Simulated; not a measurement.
**H$_{2}$OSi$_{2}$: density, localisation and related maps**

The calculation's input:

```
basis:
  gaussian:
    orbitals: def2-TZVPD
crystal:
  periodic: [false, false, false]
  atoms:
    - symbol: O
      position_ang: [0.270293, -2.570507, 1.672471]
    - symbol: Si
      position_ang: [-0.823290, -1.241541, 1.689222]
    - symbol: Si
      position_ang: [1.276257, -1.512636, 0.760609]
    - symbol: H
      position_ang: [0.616039, -0.249923, 1.776453]
    - symbol: H
      position_ang: [-0.221022, -0.916219, 0.078766]
hamiltonian:
  xc: {name: PBE0}
output: {forces: true, orbitals: {seedname: orbitals}}
```

Run with:

```sh
dft run input.yaml --threads 1 --pin off --max-ram 2610MiB --events-out events.jsonl --progress --plain --runs-dir runs
```

Geometry: PBE0-D3(BJ)/def2-SVP.

The calculation used an electronic-structure code, isolated molecule in a Gaussian basis; Kohn-Sham density functional theory, functional PBE0.

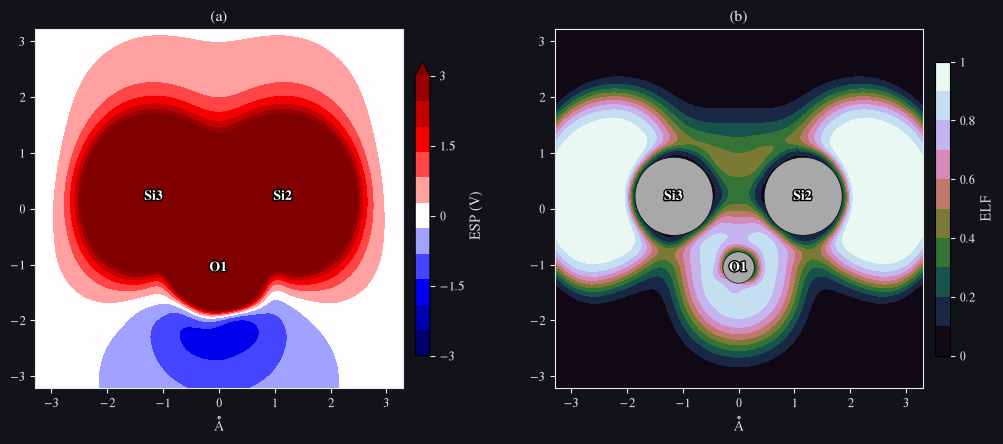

Figure 1. (a) molecular electrostatic potential; (b) electron localisation function on the plane of atoms Si2, O1 and Si3. Grey discs cover the atomic cores in the ELF map.

Interpret the plot.

Answer. Atoms in the plane: O and Si. Si–O (1.72 Å): the ELF peaks at about 0.85 between the atoms; a polar covalent bond. Si–Si (2.31 Å): the ELF is about 0.35 at the midpoint. The ELF also peaks beside O1, Si2 and Si3, away from the bonds: lone-pair regions. In this plane, outside the dense part of the molecule, the potential is most negative (−1.7 V) near O1.

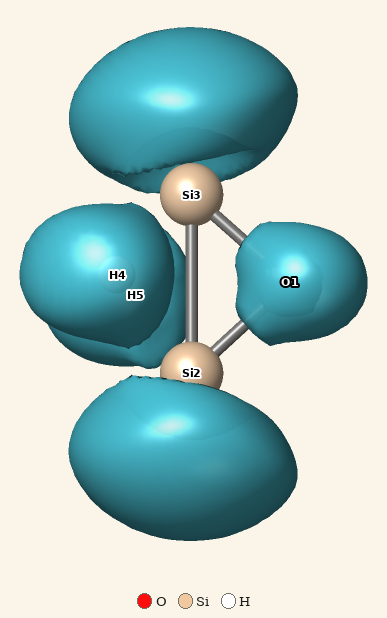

Figure 2. Isosurface of the electron localisation function at 0.75 (cyan), seen across its widest extent. Core shells and regions of very low density are left out.

Identify the bonds, lone pairs and shells in this picture.

Answer. The ELF exceeds this value in two regions around hydrogen nuclei, two lobes on Si, pointing away from the bonds (lone pairs) and one region wrapped around O (its valence shell).

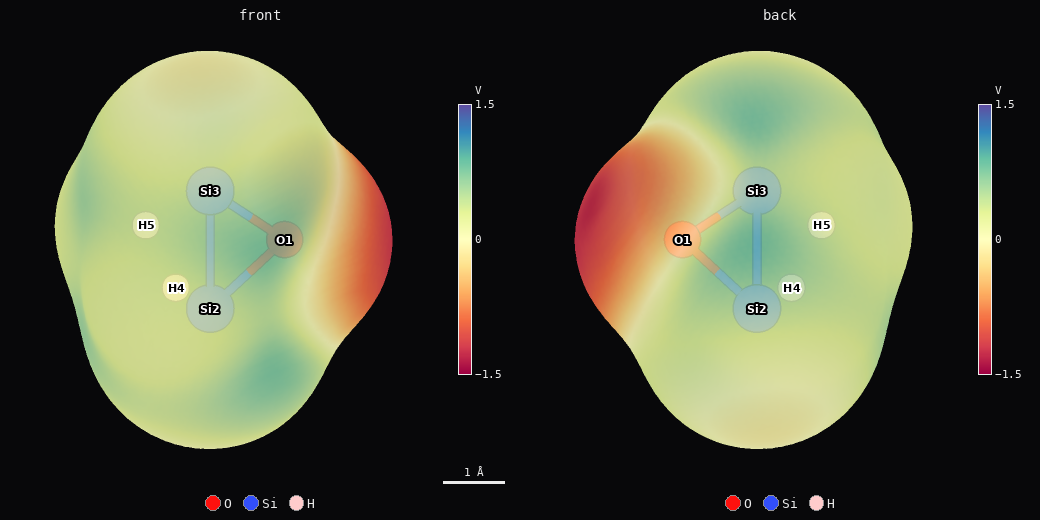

Figure 3. The electrostatic potential painted on the density surface at 0.001 e/bohr³, seen from the front and from behind; the colour scale runs from red (negative) to blue (positive).

Which sites attract a positive test charge, and which a negative one?

Answer. A positive charge is drawn to the negative regions and a negative charge to the positive ones. The most negative region (about −1.3 V) lies over O1, the most positive (about +0.8 V) over Si2 and Si3. O1 is a likely acceptor of a hydrogen bond.

What dipole moment does the calculation give?

Answer. Its dipole moment is 1.22 D.

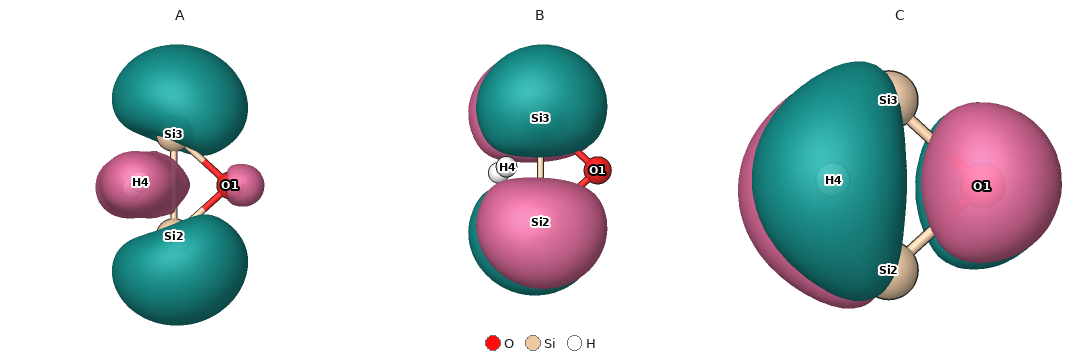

Figure 4. Three frontier orbitals at ±0.08 Å⁻³ᐟ² (teal and pink are the two phases), in no order.

Order the three orbitals by energy and name them.

Answer. C is the HOMO−1 (−8.23 eV). Its weight (Hirshfeld) is mainly on O1 (about 45 %), H4 (about 15 %) and H5 (about 15 %). A is the HOMO (−7.44 eV). It lies mainly on Si2 (about 45 %) and Si3 (about 45 %). B is the LUMO (−2.25 eV). By Hirshfeld shares it lies mainly on Si2 (about 45 %) and Si3 (about 45 %); π-antibonding (π*) across Si2–Si3.

What is the HOMO–LUMO gap?

Answer. 5.19 eV between the orbital energies.

Time and hardware: the run behind this (5 atoms in its input) took 2.3 s of wall time on one thread of Intel Xeon 6975P-C (Granite Rapids). The host was shared, so the time is rough. The program was a development build.
